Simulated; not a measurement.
# A ladder of settings on random rock-salt alloy of CaS and PbS (64 atoms), part 2 of 3

Aim: see how far forces, energy, pressure and gap of random rock-salt alloy of CaS and PbS (64 atoms) move when the settings change, and what each change costs. A setting counts as converged where the r.m.s. difference of forces stays under 1 % of the r.m.s. force.

Kohn-Sham DFT, PBE, PAW (set soft_2), plane waves.

The cell: 28 Ca, 32 S and 4 Pb. The host structure and its lattice constant were typed by rule, without a check against the phase diagram. Only the Γ point is sampled in the main run, in a cell whose shortest periodic width is 11 Å. The levels lack spin–orbit coupling.

So far. Step 3 (Norm-conserving potentials (925 eV)): Forces differ from the reference by 0.91 meV/Å r.m.s., 0.39 % of their size; the pressure by -0.048 GPa. It took 7.3 min and 13 cycles; the reference's time can't be set against it, since the two runs asked for unlike analyses. Step 4 (Cutoff 350 eV): Forces differ from the reference by 0.092 meV/Å r.m.s., 0.040 % of their size, well within a tolerance of 1 %; the energy by +1.0 meV/atom.

## Step 5: Support functions low

With localised support functions most steps grow linearly with size, though the diagonalisation grows faster unless the density matrix is cut; this run measures error and cost at this size.

This step: Kohn-Sham DFT, PBE, PAW (set soft_2), localised support functions (low).

Contents of input.yaml:

```yaml
crystal:
  lattice:
    - [11.4416, 0.0, 0.0]
    - [0.0, 11.4416, 0.0]
    - [0.0, 0.0, 11.4416]
  atoms:
    [... the 64 atom lines of step 2 ...]
kpoints:
  mp_grid: { grid: [1, 1, 1] }
hamiltonian:
  xc: pbe
scf:
  occupations: { method: fermi_dirac, width: 0.025 }
  eigensolver: { kind: { support_functions: { accuracy: low } } }
  max_iter: 150
output:
  forces: true
  stress: true
  populations: true
  dos:
    method: { smearing: { sigma: 0.15 } }
    de: 0.1
    projected: { site_lists: { Ca: [Ca], Pb: [Pb], S: [S] } }
  eigenvalues: true
```

Command:

```bash
> dft run input.yaml --threads 4 --pin off --max-ram 8192MiB --backend cpu --events-out ev --progress --plain --runs-dir out
```

Numbers of over 12 decimals in the logs are rounded to 6 here.

Output:

```text
Warning: scf.eigensolver.kind.support_functions: disabling space-group detection — the functions' gradient is summed over unrotated k-points, so no spatial operation reduces the k-mesh or symmetrises the density; time reversal is kept, so that k and −k are solved as one point where they differ and the mesh holds both, and exact exchange and, on two spinor components, a DFT+U term hold to it where the run has them: [...]
settings of this run that can trade accuracy for cost: scf.eigensolver.kind.support_functions; scf.eigensolver.kind.support_functions.accuracy: low [...]
[...]
Crystal: 64 atoms, lattice volume = 1497.822 Å³
Basis set: ecut = 420 eV, 29279 PW (Γ), exchange–correlation on 160×160×160 points (8 copies of the dense FFT grid, shifted against one another)
Bands: 317, of which v1, the nominal top of the filled ones, is band 264 counted from 1 (263 counted from 0)
Symmetry: 1 space group operations
k-points: 1
[...]
SCF iter   1: F=—  HF=-127463.591684 eV  |F-HF|=—  |Δ(HF+E_count)|=         —  Δρ=3.91e-2  dr2=1.30e2  ethr=1.00e-1
[...]
SCF iter  10: F=—  HF=-127487.054347 eV  |F-HF|=—  |Δ(HF+E_count)|=   4.89e-3  Δρ=2.40e-5  dr2=1.37e-5  ethr=1.34e-8  κ⁻¹=4.5e-7(r=7)
SCF iter  11: F=-127487.062371 eV  HF=-127487.062374 eV  |F-HF|=2.93e-6  |Δ(HF+E_count)|=   8.03e-3  Δρ=1.67e-5  dr2=5.56e-6  ethr=2.60e-9
SCF 1 converged in 11 iterations: F = -127487.101385 eV  dr2 = 5.56e-6
[...]
output.dos: on the support functions the solved levels are converged up to 3.100 eV from the Fermi level, so that the curves end at 2.260 eV, below the run's highest bands: a larger scf.n_extra_bands or scf.max_iter (beside forces or a stress its default or more) can extend them
SCF converged after 11 iterations
Stability not checked: this state was not tested for a lower state beside it, because the mixer in use, unlike msr1, does not test its closes by its own steps (another_mixer; see scf.mixing.algorithm and scf.lower_state_search)
Free energy (F): -127487.101385 eV
[...]
Internal energy: -127487.101385 eV  (E = F + TS)
E sigma→0 (E₀):  -127487.101385 eV
Fermi energy:    7.879329 eV
[...]
Σ components = -127487.101385   (vs F -127487.101385, Δ=0.00e0)
--- Forces (eV/Å), atoms counted from 1 ---
  atom   1  Ca    -0.03341195    -0.25455122    -0.05590607
  atom   2  S      0.03166930    -0.13850948    -0.02065715
  atom   3  Ca     0.07527147    -0.14774470     0.14667747
  atom   4  S     -0.16102058     0.05304573    -0.41777021
[...]
atom  64  S     -0.01181022     0.19504613     0.05608755
  max |Σ_I F_I| component: 5.65e-3 eV/Å
--- Stress (GPa, compression-positive) ---
        1.470944       0.002409      -0.013481
        0.002409       2.166373       0.000553
       -0.013481       0.000554       1.426039
  P = ⅓ Tr σ = 1.6878 GPa (16.878 kbar)
--- Band table (eV) ---
[...]
--- Löwdin populations: 64 sites ---
  site symbol       q [e]
     0     Ca      8.4487
     1      S      7.3100
     2     Ca      8.4102
[...]
63      S      7.3112
  spilling = 0.014705 (of n_electrons = 528.000000)
[...]
```

Wall time 5 min (4 threads of Arm Neoverse N1, shared host); peak memory 2.5 GiB; 14 min of CPU time.

The program notes that the band table was not solved further than the SCF left it and it switched symmetry off.

Keys that differ from the reference: support_functions.accuracy = "low" and scf.max_iter = 150.

Forces differ from the reference by 0.65 meV/Å r.m.s., 0.28 % of their size, well within a tolerance of 1 %; the energy by -0.20 meV/atom. It took 5 min and 11 cycles; the reference's time can't be set against it, since the two runs asked for unlike analyses.

## Step 6: Functional revPBE

This functional strengthens the gradient correction of exchange, which tends to weaken binding against PBE.

This step: Kohn-Sham DFT, revPBE, PAW (set soft_2), plane waves.

input.yaml, the sections that differ from step 5:

```yaml
hamiltonian:
  xc: revpbe
scf:
  occupations: { method: fermi_dirac, width: 0.025 }
output:
  forces: true
  stress: true
  populations: true
  dos:
    method: { smearing: { sigma: 0.1 } }
    de: 0.1
    projected: { site_lists: { Ca: [Ca], Pb: [Pb], S: [S] } }
  eigenvalues: true
# crystal, kpoints: as in step 5
```

Output:

```text
[...]
Crystal: 64 atoms, lattice volume = 1497.822 Å³
Basis set: ecut = 420 eV, 29279 PW (Γ), exchange–correlation on 160×160×160 points (8 copies of the dense FFT grid, shifted against one another)
Bands: 328, of which v1, the nominal top of the filled ones, is band 264 counted from 1 (263 counted from 0)
Symmetry: 1 space group operations
[...]
k-points: 1
[...]
SCF iter   1: F=—  HF=-127695.301655 eV  |F-HF|=—  |Δ(HF+E_count)|=         —  Δρ=3.03e-3  dr2=1.87e-1  ethr=1.77e-3  ⟨swp⟩=14.0  Hψ=2097  notcnv=0  defer=8
[...]
SCF iter   7: F=—  HF=-127695.291359 eV  |F-HF|=—  |Δ(HF+E_count)|=   2.25e-6  Δρ=2.86e-6  dr2=1.30e-7  ethr=2.75e-10  ⟨swp⟩=3.0  Hψ=491  notcnv=0  defer=55
SCF iter   8: F=-127695.291359 eV  HF=-127695.291359 eV  |F-HF|=1.05e-9  |Δ(HF+E_count)|=   1.99e-7  Δρ=8.12e-7  dr2=1.48e-8  ethr=1.89e-11  ⟨swp⟩=21.0  Hψ=2100  notcnv=0
SCF 1 converged in 8 iterations: F = -127695.291359 eV  dr2 = 1.48e-8
[...]
SCF converged after 8 iterations
Free energy (F): -127695.291359 eV
[...]
Internal energy: -127695.291359 eV  (E = F + TS)
E sigma→0 (E₀):  -127695.291359 eV
Fermi energy:    8.015234 eV
[...]
Σ components = -127695.291359   (vs F -127695.291359, Δ=0.00e0)
--- Forces (eV/Å), atoms counted from 1 ---
  atom   1  Ca    -0.03467083    -0.25793922    -0.05805051
  atom   2  S      0.03355170    -0.14257633    -0.02144186
  atom   3  Ca     0.07847637    -0.14914881     0.15219003
  atom   4  S     -0.16476988     0.05377842    -0.41881710
[...]
atom  64  S     -0.01369666     0.20013195     0.05817577
  max |Σ_I F_I| component: 1.15e-4 eV/Å
--- Stress (GPa, compression-positive) ---
        3.092566       0.002247      -0.014748
        0.002247       3.784853       0.000818
       -0.014748       0.000818       3.046600
  P = ⅓ Tr σ = 3.3080 GPa (33.080 kbar)
--- Band table (eV) ---
[...]
--- Löwdin populations: 64 sites ---
  site symbol       q [e]
     0     Ca      8.4424
     1      S      7.3220
     2     Ca      8.4045
[...]
63      S      7.3231
  spilling = 0.014378 (of n_electrons = 528.000000)
```

Elapsed: 67 s, on 4 threads; peak memory 1.7 GiB; 2.3 min of CPU time.

Forces differ from the reference by 3.2 meV/Å r.m.s., 1.4 % of their size; the pressure by +1.6 GPa and the gap by +0.070 eV.

## Step 7: Accuracy high

The program's preset is set to high. The cutoff stays at 420 eV, so this doesn't test the plane-wave basis.

This step: Kohn-Sham DFT, PBE, PAW (set soft_2), plane waves.

Edit input.yaml of step 6 so:

```diff
@@ -10,3 +10,3 @@
 hamiltonian:
-  xc: revpbe
+  xc: pbe
 scf:
@@ -18,3 +18,3 @@
   dos:
-    method: { smearing: { sigma: 0.1 } }
+    method: { smearing: { sigma: 0.15 } }
     de: 0.1
@@ -22 +22,2 @@
   eigenvalues: true
+accuracy: high
```

Output:

```text
[...]
Crystal: 64 atoms, lattice volume = 1497.822 Å³
Basis set: ecut = 420 eV, 29279 PW (Γ), exchange–correlation on 180×180×180 points (8 copies of the dense FFT grid, shifted against one another)
Bands: 328, of which v1, the nominal top of the filled ones, is band 264 counted from 1 (263 counted from 0)
Symmetry: 1 space group operations
[...]
k-points: 1
[...]
SCF iter   1: F=—  HF=-127487.100496 eV  |F-HF|=—  |Δ(HF+E_count)|=         —  Δρ=2.28e-3  dr2=1.05e-1  ethr=1.77e-3  ⟨swp⟩=13.0  Hψ=1996  notcnv=0  defer=16
[...]
SCF iter   8: F=—  HF=-127487.088642 eV  |F-HF|=—  |Δ(HF+E_count)|=   3.33e-8  Δρ=4.44e-7  dr2=4.61e-9  ethr=9.65e-12  ⟨swp⟩=3.0  Hψ=425  notcnv=0
SCF iter   9: F=-127487.088642 eV  HF=-127487.088642 eV  |F-HF|=8.73e-11  |Δ(HF+E_count)|=   1.44e-9  Δρ=1.12e-7  dr2=2.54e-10  ethr=1.00e-12  ⟨swp⟩=6.0  Hψ=1026  notcnv=0
SCF 1 converged in 9 iterations: F = -127487.088642 eV  dr2 = 2.54e-10
[...]
SCF converged after 9 iterations
Free energy (F): -127487.088642 eV
[...]
Internal energy: -127487.088642 eV  (E = F + TS)
E sigma→0 (E₀):  -127487.088642 eV
Fermi energy:    7.878860 eV
[...]
Σ components = -127487.088642   (vs F -127487.088642, Δ=0.00e0)
--- Forces (eV/Å), atoms counted from 1 ---
  atom   1  Ca    -0.03335325    -0.25402396    -0.05584496
  atom   2  S      0.03153708    -0.13840502    -0.02091732
  atom   3  Ca     0.07504173    -0.14670296     0.14791699
  atom   4  S     -0.16086776     0.05282534    -0.41886374
[...]
atom  64  S     -0.01226435     0.19524075     0.05588978
  max |Σ_I F_I| component: 1.32e-5 eV/Å
--- Stress (GPa, compression-positive) ---
        1.464239       0.002160      -0.013815
        0.002160       2.160951       0.000718
       -0.013815       0.000718       1.419609
  P = ⅓ Tr σ = 1.6816 GPa (16.816 kbar)
--- Band table (eV) ---
[...]
--- Löwdin populations: 64 sites ---
  site symbol       q [e]
     0     Ca      8.4488
     1      S      7.3098
     2     Ca      8.4103
[...]
63      S      7.3110
  spilling = 0.014709 (of n_electrons = 528.000000)
```

Wall time 65 s (4 threads); peak memory 1.8 GiB.

Forces differ from the reference by 0.012 meV/Å r.m.s., 0.0054 % of their size, well within a tolerance of 1 %.

## Step 8: K-mesh 2×2×2

A denser mesh tests the sampling of the Brillouin zone.

Edit input.yaml of step 7 so:

```diff
@@ -8,3 +8,3 @@
 kpoints:
-  mp_grid: { grid: [1, 1, 1] }
+  mp_grid: { grid: [2, 2, 2] }
 hamiltonian:
@@ -22,2 +22 @@
   eigenvalues: true
-accuracy: high
```

Output:

```text
[...]
Crystal: 64 atoms, lattice volume = 1497.822 Å³
Basis set: ecut = 420 eV, 29279 PW (Γ), exchange–correlation on 160×160×160 points (8 copies of the dense FFT grid, shifted against one another)
Bands: 328, of which v1, the nominal top of the filled ones, is band 264 counted from 1 (263 counted from 0)
Symmetry: 1 space group operations
[...]
k-points: 8
[...]
SCF iter   1: F=—  HF=-127488.126076 eV  |F-HF|=—  |Δ(HF+E_count)|=         —  Δρ=6.72e-4  dr2=1.41e-2  ethr=1.77e-3  ⟨swp⟩=12.9  Hψ=15480  notcnv=0  defer=125
[...]
SCF iter   6: F=—  HF=-127488.142407 eV  |F-HF|=—  |Δ(HF+E_count)|=   1.91e-6  Δρ=3.11e-6  dr2=2.60e-7  ethr=4.39e-10  ⟨swp⟩=2.0  Hψ=3832  notcnv=0  defer=314
SCF iter   7: F=-127488.142407 eV  HF=-127488.142407 eV  |F-HF|=8.70e-9  |Δ(HF+E_count)|=   2.17e-8  Δρ=1.00e-6  dr2=1.86e-8  ethr=1.89e-11  ⟨swp⟩=20.8  Hψ=16616  notcnv=0
SCF 1 converged in 7 iterations: F = -127488.142407 eV  dr2 = 1.86e-8
[...]
SCF converged after 7 iterations
Free energy (F): -127488.142407 eV
[...]
Internal energy: -127488.142407 eV  (E = F + TS)
E sigma→0 (E₀):  -127488.142407 eV
Fermi energy:    7.894485 eV
[...]
Σ components = -127488.142407   (vs F -127488.142407, Δ=0.00e0)
--- Forces (eV/Å), atoms counted from 1 ---
  atom   1  Ca    -0.03178398    -0.24209517    -0.05956656
  atom   2  S      0.02216785    -0.12901430    -0.01469498
  atom   3  Ca     0.09523775    -0.14435275     0.12103470
  atom   4  S     -0.16449284     0.05431198    -0.35137298
[...]
atom  64  S     -0.02484660     0.20633050     0.05413431
  max |Σ_I F_I| component: 1.14e-4 eV/Å
--- Stress (GPa, compression-positive) ---
        1.393360       0.002133      -0.007671
        0.002133       1.320840       0.001308
       -0.007671       0.001308       1.306359
  P = ⅓ Tr σ = 1.3402 GPa (13.402 kbar)
--- Band table (eV; the first three rows and the last of 8) ---
[...]
--- Löwdin populations: 64 sites ---
  site symbol       q [e]
     0     Ca      8.4381
     1      S      7.2893
     2     Ca      8.4198
[...]
63      S      7.2890
  spilling = 0.015136 (of n_electrons = 528.000000)
```

The job ended after 6.4 min (4 threads; peak memory 6.2 GiB).

The program notes that it cut back its work space to fit the memory limit.

Forces differ from the reference by 18 meV/Å r.m.s., 7.7 % of their size, far over a tolerance of 1 %; the energy by -16 meV/atom and the pressure by -0.34 GPa. It took 6.4 min and 7 cycles; the reference's time can't be set against it, since the two runs asked for unlike analyses. This is the tighter run, so the reference isn't converged in this setting (nor is this run shown to be).

## Step 9: Another try, on a changed input

The input is spoilt on purpose; the run shows how that looks.

input.yaml, the sections that differ from step 8:

```yaml
kpoints:
  mp_grid: { grid: [1, 1, 1] }
scf:
  occupations: { method: fermi_dirac, width: 0.025 }
  max_iter: 75
output:
  forces: true
basis:
  ecutwfc: "80 eV"
# crystal, hamiltonian: as in step 8
```

Output:

```text
[...]
Crystal: 64 atoms, lattice volume = 1497.822 Å³
Basis set: ecut = 80 eV, 2469 PW (Γ), exchange–correlation on 72×72×72 points (8 copies of the dense FFT grid, shifted against one another)
Bands: 328, of which v1, the nominal top of the filled ones, is band 264 counted from 1 (263 counted from 0)
Symmetry: 1 space group operations
[...]
k-points: 1
[...]
SCF iter   1: F=—  HF=-124987.807876 eV  |F-HF|=—  |Δ(HF+E_count)|=         —  Δρ=3.75e-1  dr2=1.72e3  ethr=1.77e-3  ⟨swp⟩=8.0  Hψ=1526  notcnv=0  defer=40
[...]
SCF iter   7: F=—  HF=-124065.487942 eV  |F-HF|=—  |Δ(HF+E_count)|=   5.22e-3  Δρ=1.41e-4  dr2=9.39e-4  ethr=4.39e-6  ⟨swp⟩=5.0  Hψ=547  notcnv=0  defer=37
automatic band count: iteration 7 solves 306 bands in place of 328: the levels show a gap, and the empty bands left out lie too high to hold charge; the band table lists the bands solved (type scf.n_extra_bands for more)
SCF iter   8: F=—  HF=-124063.736363 eV  |F-HF|=—  |Δ(HF+E_count)|=    1.75e0  Δρ=2.45e-4  dr2=1.75e-3  ethr=1.78e-7  ⟨swp⟩=3.0  Hψ=661  notcnv=0  defer=37
[...]
SCF iter  11: F=-124063.735838 eV  HF=-124063.735839 eV  |F-HF|=5.37e-7  |Δ(HF+E_count)|=   1.09e-6  Δρ=4.98e-6  dr2=8.01e-7  ethr=1.89e-10  ⟨swp⟩=15.0  Hψ=1508  notcnv=0
SCF 1 converged in 11 iterations: F = -124063.735838 eV  dr2 = 8.01e-7
[...]
SCF converged after 11 iterations
Free energy (F): -124063.735838 eV
[...]
Internal energy: -124063.735838 eV  (E = F + TS)
E sigma→0 (E₀):  -124063.735838 eV
Fermi energy:    8.843877 eV
[...]
--- Forces (eV/Å), atoms counted from 1 ---
  atom   1  Ca    -0.07762747    -0.23614565    -0.14916743
  atom   2  S      0.04342968    -0.16187662    -0.00332386
  atom   3  Ca     0.10195304    -0.22044039     0.11251825
  atom   4  S     -0.25066632     0.02875263    -0.05860953
  atom   5  Ca     0.21028569    -0.12313598    -0.56803209
  atom   6  S     -0.08688543     0.04325154     0.04097098
  atom   7  Ca     0.09894344     0.23824307    -0.15777343
  atom   8  S     -0.24032511     0.18043826    -0.04997323
  atom   9  Pb    -0.50131050    -0.30608917     0.01104361
  atom  10  S      0.03024977    -0.03224652     0.11602262
  atom  11  Ca     0.14796159    -0.14736497    -0.00941348
  atom  12  S      0.16563187    -0.00699825     0.11528781
  atom  13  Ca     0.03181727    -0.22727599     0.40315110
  atom  14  S      0.04385660     0.03462707     0.05065951
[...]
atom  63  Ca     0.19299649    -0.12813807    -0.10712203
  atom  64  S     -0.06686163     0.19454057     0.09742552
  max |Σ_I F_I| component: 6.61e-2 eV/Å
```

The job ended after 11 s (4 threads; peak memory 0.43 GiB; 23 s of CPU time).

The SCF closed, but on a changed input, so its numbers are not taken as the system's.

The fault in the input: a cutoff far too low (basis.ecutwfc = "80 eV"). The fix is to take out basis.ecutwfc.

Against the plane-wave single point:

| Quantity | Value |
| --- | --- |
| r.m.s. difference of force components | 211.6 meV/Å |
| longest difference of force vectors | 951.6 meV/Å |
| force difference over r.m.s. force | 91.44 % |

## Step 10: Cost against change

Each row is set against the plane-wave reference (Kohn-Sham DFT, PBE, PAW (set soft_2), plane waves; r.m.s. force component 0.231 eV/Å). Energies are set beside the reference only for runs with its functional, potentials and electron count. The program adds a Pulay correction for the finite basis to its stress, so pressure follows the cutoff otherwise than in a code without one. Times are for 4 threads of Arm Neoverse N1, shared host. The reference's time includes ELF and grids, which some other runs skip.

```csv
run,"Δ force, r.m.s. (meV/Å)",share of r.m.s. force (%),Δ energy (meV/atom),Δ pressure (GPa),Δ gap (eV),cycles,time,host memory (GiB)
reference,-,-,-,-,-,7,77 s,1.7
norm-conserving potentials (925 eV),0.91,0.393,-,-0.0482,0.0042,13,7.3 min,4.2
cutoff 350 eV,0.092,0.0397,1.01,8.0e-4,6.0e-4,7,50 s,1.3
support functions low,0.645,0.279,-0.199,0.0062,1.0e-4,11,5 min,2.5
functional revPBE,3.17,1.37,-,1.63,0.0699,8,67 s,1.7
accuracy high,0.012,0.0054,0,0,0,9,65 s,1.8
k-mesh 2×2×2,17.8,7.71,-16.5,-0.341,-0.0041,7,6.4 min,6.2
```

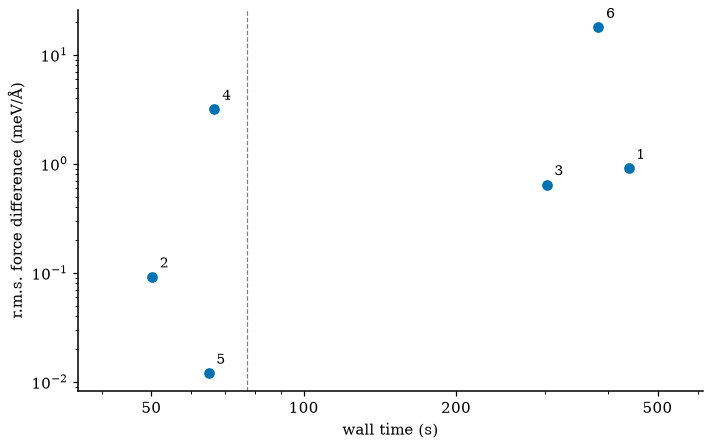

Force difference from the reference against wall time; the dashed line marks the reference's time. Points: 1 norm-conserving potentials (925 eV); 2 cutoff 350 eV; 3 support functions low; 4 functional revPBE; 5 accuracy high; 6 k-mesh 2×2×2.

(Continued in part 3 of 3.)

[Logs are printed without paths, hosts, clocks, repeated set-up lines and the standing remarks that a program may print on its own settings, such as how far it seeks lower states.]

[Hosts, paths, dates, database ids (printed as entryN), source tags and the programs' standing remarks are cut or masked in the printed files.]
